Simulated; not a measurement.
Pd2Pt: single-point calculation

System: Pd2Pt (3 atoms in the cell).
Method: DFT, PBE, dispersion d3bj, plane waves, PAW, no spin polarisation.

The structure was built on a prototype by a generator; it need not be a known phase.

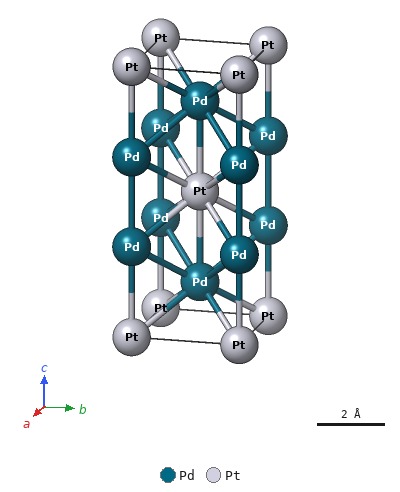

*The structure (ball-and-stick view of the cell 2 times as large as that of the calculation, set on its symmetry axes, seen slightly off an axis).*

Near neighbours in the crystal (not all of them lie inside the picture): Pd has 5 Pd at 2.75 to 2.78 Å and 5 Pt at 2.74 to 2.81 Å; Pt has 10 Pd at 2.74 to 2.81 Å.

## Input
```yaml
crystal:
  lattice:
    - [-1.6671515701, 1.6671515701, 4.1968723529]
    - [1.6671515701, -1.6671515701, 4.1968723529]
    - [1.6671515701, 1.6671515701, -4.1968723529]
  atoms:
    - { symbol: Pd, position: [0.6655311851, 0.6655311851, 0.0] }
    - { symbol: Pd, position: [0.3344688149, 0.3344688149, 0.0] }
    - { symbol: Pt, position: [0.0, 0.0, 0.0] }
basis:
  ecutwfc: 420
kpoints:
  mp_grid: { grid: [20, 20, 20], shift: [0.5, 0.5, 0.5] }
hamiltonian:
  xc: pbe
  dispersion: d3bj
scf:
  occupations: { method: gaussian, width: 0.1 }
output:
  forces: true
  eigenvalues: true
  stress: true
```

Hardware: 1 thread of Arm Neoverse V1, 24 GiB of memory available, shared host.

Run as:
```bash
dft run input.yaml --threads 1 --pin off --max-ram 2560MiB --backend cpu --events-out ev --progress --plain --runs-dir out
```

## The program's output
```
basis.fft_grid_basis auto: the FFT boxes are laid along the combinations [[1, 0, 1], [0, 1, 1], [0, 0, 1]] of the cell's own vectors, 3.334, 3.334 and 4.814 Å long. The dense box has 24×24×36 points. Along the cell's own vectors, as sized, it would have 36×36×36, 2.25 times as many. Of the 16 symmetry operations that the crystal satisfies within crystal.symmetry.tolerance (time reversal apart; of a slab, those that keep its plane) the dense box along the cell's own vectors carries 16, and the one as laid loses 12 of those. basis.fft_grid_basis: typed keeps the cell's own vectors: state it where this run's energies or levels are differenced outside the engine with another run's, or held beside a run that keeps those vectors.
Engine: dft, aarch64-unknown-linux-gnu
Pseudopotentials: kind: paw
Pseudopotential: Pd, paw, valence charge 18, recommended cutoff 420 eV (normal), Pd.paw
Pseudopotential: Pt, paw, valence charge 18, recommended cutoff 420 eV (normal), Pt.paw
Functional definition: PBE
  parameter kappa = 0.804
  parameter beta = 0.06672455060314922
  exchange = pbe_x(kappa = kappa, mu = beta*pi^2/3)
  correlation = pbe_c(beta = beta)
Crystal: 3 atoms, lattice volume = 46.659 Å³
Basis set: ecut = 420 eV, 907 PW (Γ), FFT grids on a1+a3, a2+a3, a3, exchange–correlation on 48×48×72 points (8 copies of the dense FFT grid, shifted against one another)
Bands: 33, of which v1, the nominal top of the filled ones, is band 27 counted from 1 (26 counted from 0)
Symmetry: 16 space group operations
Space group: I4/mmm (ITA 139), of the structure as read, at distance tolerance 3.6e-5 Å
k-points: 635 of 8000
Non-local potential: Pd, projectors of the file, l = 0: 2, l = 1: 2, l = 2: 2, l = 3: 1
Non-local potential: Pt, projectors of the file, l = 0: 3, l = 1: 2, l = 2: 2, l = 3: 1
PAW form: soft (Blöchl's): semilocal exchange-correlation on the pseudo side does not see the compensation charge
PAW one-centre angular grid: Pd, 590 points (default); XC on 64 Gauss nodes
PAW one-centre angular grid: Pt, 590 points (default); XC on 64 Gauss nodes
Initial density: superposition of atomic densities (neutral atoms: chi_scale 0, normalization atom), corrected by the library's trained network
Initial wavefunctions: pseudopotential atomic-orbital guess
Functional: x = pbe(κ = 0.804, μ = 0.2195149727645171), c = pbe(β = 0.06672455060314922)
SCF iter   1: F=—  HF=-26470.632216 eV  |F-HF|=—  |Δ(HF+E_count)|=         —  Δρ=4.93e-3  dr2=1.01e-2  ethr=1.77e-3  ⟨swp⟩=5.2  Hψ=80947  notcnv=0  defer=169
preconditioner: auto → Kerker (q_TF=auto, 2.796 Å⁻¹)  [metal: Δε(μ)=0.001 eV  Ē_g=8.957 eV  σ=0.100 eV  W_gap=0.01  n_scr=14 (ndim 8)  ℏωp=29.8 eV  f_vac=0.000  D(μ)=4.85/eV (n_scr^D=76)]
SCF iter   2: F=—  HF=-26470.632119 eV  |F-HF|=—  |Δ(HF+E_count)|=   9.75e-5  Δρ=2.41e-3  dr2=2.41e-3  ethr=1.87e-5  ⟨swp⟩=1.3  Hψ=26725  notcnv=0  defer=182
SCF iter   3: F=—  HF=-26470.632119 eV  |F-HF|=—  |Δ(HF+E_count)|=   4.01e-7  Δρ=3.42e-4  dr2=5.41e-5  ethr=4.46e-6  ⟨swp⟩=1.3  Hψ=21440  notcnv=0  defer=182
SCF iter   4: F=—  HF=-26470.632113 eV  |F-HF|=—  |Δ(HF+E_count)|=   5.93e-6  Δρ=6.87e-5  dr2=2.18e-6  ethr=1.00e-7  ⟨swp⟩=2.4  Hψ=34382  notcnv=0  defer=182
SCF iter   5: F=—  HF=-26470.632113 eV  |F-HF|=—  |Δ(HF+E_count)|=   2.48e-7  Δρ=2.19e-5  dr2=2.59e-7  ethr=4.03e-9  ⟨swp⟩=2.7  Hψ=34163  notcnv=0  defer=182
SCF iter   6: F=-26470.632113 eV  HF=-26470.632113 eV  |F-HF|=2.15e-9  |Δ(HF+E_count)|=   2.21e-8  Δρ=5.64e-6  dr2=1.10e-8  ethr=1.85e-10  ⟨swp⟩=7.0  Hψ=77255  notcnv=0
SCF 1 converged in 6 iterations: F = -26470.632113 eV  dr2 = 1.10e-8
  greatest PAW one-centre occupation: 1.000 electrons in one spin orbital (limit 2), on the Pt atom at site 2 (counted from 0), in its partial waves of l = 0
SCF converged after 6 iterations
Free energy (F): -26470.632113 eV
Harris-Foulkes:  -26470.632113 eV  (|F-HF|=2.15e-9)
Internal energy: -26470.607633 eV  (E = F + TS)
E sigma→0 (E₀):  -26470.619873 eV
Entropy (-TS):   -0.024479 eV (-8.160 meV/atom)
Fermi energy:    19.762677 eV
--- Per-component energies (eV) ---
  E_band       = -459.983707
  E_kinetic    = 1663.127199
  E_local      = -5164.644210  (includes V_loc(G=0)·N_el)
  E_nonlocal   = 634.296612
  E_hartree    = 2039.781693
  E_xc         = -598.493926
  E_vxc        = -725.219277  (∫ρ·V_xc dr)
  E_paw        = -16954.284011  (= ΣΔE_a)
  E_vpaw       = -947.103052  (= ΣTr[D̂ρ^β])
  E_aug_tail   = 0.000629  (compensation charges beyond the density's cutoff)
  E_ewald      = -8088.376501
  E_disp       = -2.015117  (pairwise vdW)
  E_smearing   = -0.024479  (= −TS)
  E_closure    = 0.000000  (closes the sum)
  Σ components = -26470.632113   (vs F -26470.632113, Δ=0.00e0)
--- Forces (eV/Å), atoms counted from 1 ---
  atom   1  Pd    -0.00000000     0.00000000    -0.00223990
  atom   2  Pd     0.00000000     0.00000000     0.00223990
  atom   3  Pt     0.00000000     0.00000000     0.00000000
  max |Σ_I F_I| component: 1.73e-18 eV/Å
--- Stress (GPa, compression-positive) ---
       -7.137175      -0.000000       0.000000
       -0.000000      -7.137175      -0.000000
        0.000000      -0.000000      -7.299528
  P = ⅓ Tr σ = -7.1913 GPa (-71.913 kbar)
--- Band table (eV; the first three rows and the last of 635) ---
  k-point 0: bands = ["-78.1212", "-64.4494", "-64.4061", "-32.3920", "-32.3150", "-32.3148", "-30.2994", "-30.1776", "-30.1762", "-30.1080", "-30.0519", "-30.0478", "11.9892", "15.3282", "15.7716", "15.7809", "15.9554", "16.0129", "17.2895", "17.2897", "17.3654", "17.4778", "17.4890", "17.5524", "17.7255", "19.0069", "19.2736", "19.4392", "24.8232", "25.5921", "30.5267", "31.0319", "31.5702"]
  k-point 1: bands = ["-78.1211", "-64.4480", "-64.4072", "-32.3920", "-32.3171", "-32.3161", "-30.2977", "-30.1806", "-30.1751", "-30.1021", "-30.0633", "-30.0477", "12.2344", "15.3827", "15.7604", "15.7784", "15.9322", "16.0121", "17.0367", "17.1181", "17.2331", "17.4557", "17.5471", "17.5982", "17.8263", "19.2171", "19.3508", "19.6871", "25.0472", "25.8575", "29.3266", "30.4174", "30.4366"]
  k-point 2: bands = ["-78.1210", "-64.4458", "-64.4090", "-32.3918", "-32.3203", "-32.3185", "-30.2957", "-30.1852", "-30.1737", "-30.0930", "-30.0803", "-30.0474", "12.6167", "15.4749", "15.6541", "15.7917", "15.7974", "16.1111", "16.8017", "16.8882", "17.1467", "17.3597", "17.7732", "17.8102", "17.9754", "19.1323", "19.6107", "19.8614", "25.4081", "26.2768", "28.2013", "29.4244", "29.6436"]
  k-point 634: bands = ["-78.1212", "-64.4418", "-64.4139", "-32.3846", "-32.3164", "-32.3156", "-30.2218", "-30.2023", "-30.1777", "-30.1746", "-30.0449", "-30.0445", "13.7440", "14.3311", "14.3844", "14.8751", "16.4845", "16.5004", "16.7068", "16.7489", "17.1093", "17.1926", "17.9961", "18.1712", "19.3204", "19.6248", "19.8307", "19.8463", "20.1555", "26.3653", "26.7291", "32.3224", "34.0056"]
```

## Summary

```json
{"quantity": "outcome", "value": "converged"}
{"quantity": "space group (tolerance 0.01 Å)", "value": "I4/mmm (139)"}
{"quantity": "electrons treated", "value": "54"}
{"quantity": "free energy", "value": "−26470.6321 eV"}
{"quantity": "Fermi energy", "value": "19.763 eV"}
{"quantity": "gap on the k-point mesh", "value": "none (metallic)"}
{"quantity": "pressure", "value": "−7.19 GPa"}
{"quantity": "largest force (length of the vector)", "value": "0.002 eV/Å"}
{"quantity": "wall time", "value": "46 s"}
{"quantity": "peak memory", "value": "0.85 GiB"}
```

## Notes

Settings chosen away from the usual ones: kpoints.mp_grid.shift set to [0.5, 0.5, 0.5]; hamiltonian.dispersion set to d3bj. Spin–orbit coupling is left out, which matters for Pt. The cell is under a tension of 7.2 GPa at this level, so it is not at its equilibrium volume.
